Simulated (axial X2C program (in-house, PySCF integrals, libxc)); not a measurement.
**Relativistic diatomic calculation, with input and output: AtCd⁺**

AtCd⁺, single determinant with Ω = 0. The distance is the PBE0 minimum at charge 1. Computed at this level: expectation values, HF and Kohn-Sham, two-component X2C with atomic mean-field Coulomb and Gaunt terms, At dyall-cv3z, Cd dyall-cv3z (cores contracted) (axial X2C program (in-house, PySCF integrals, libxc)).

## Results in brief

- outcome: converged; the levels of theory disagree widely
- hardware: 1 thread of Arm Neoverse N1, 98 GiB of memory available, shared host
- wall time: 13 s
- peak memory: 0.78 GiB

## Input file
```
{"zs": [85, 48], "q": 1, "bas": ["dyall-cv3z", "dyall-cv3z"], "r0": 2.83, "levels": ["PBE0", "HF", "TPSSh", "BHandHLYP", "LDA"], "nst": 2}
```

The line is the task of a batch: nuclear charges, charge, bases, the levels to run, a first guess of the distance and further settings. This report covers the levels named above. The log is that of the reference distance, started from orbitals converged before.

The run was one of a batch that the task file lists, launched with:
```bash
python <driver script> task.json out
```

## The program's output
```
two-component X2C + atomic mean field  PBE0
basis functions 298  fitting functions 1469  grid points 5807
iter        total energy     max residual
   1     -28475.819193916     2.24e-05
   2     -28475.819193916     1.23e-06
converged
one-electron -40452.78192029  Coulomb 11791.81532346  exact exchange -141.96546737  xc functional -434.55557895  nuclear repulsion 787.68442924  atomic mean-field constant -26.01598001
```

## Expectation values by level of theory

```
                                             quantity    PBE0      HF   TPSSh  BHandHLYP     LDA
effective field for an electron dipole moment (GV/cm)       –       –       –          –       –
           field gradient at the first nucleus (a.u.)    24.4    25.3    24.1       25.2    23.7
          field gradient at the second nucleus (a.u.)  −0.224  −0.899  −0.176     −0.358  0.0931
                           A∥/gI, first nucleus (MHz)       –       –       –          –       –
                          A∥/gI, second nucleus (MHz)       –       –       –          –       –
```

Each column comes from one determinant, in a basis with contracted cores. A dash marks a value that vanishes by symmetry, wasn't computed or didn't converge. The levels disagree widely: the field gradient at the second nucleus runs from −0.899 to 0.0931 a.u. These values aren't reliable properties of the molecule.

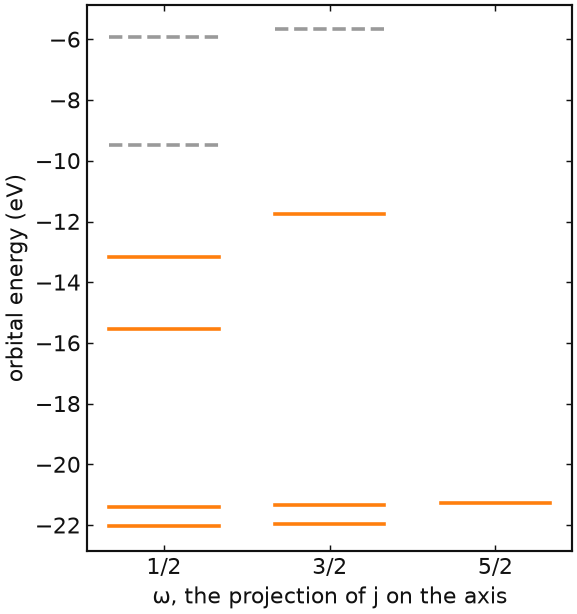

*Orbital energies (PBE0) near the frontier at 2.74 Å, filled (solid) and empty (dashed); the Kramers partners at −ω are degenerate and not drawn.*

The highest filled spinor (3/2; 92 % At p, 5 % Cd p) lies at −11.75 eV, the lowest empty one (1/2; 39 % Cd s, 34 % At p) at −9.49 eV.
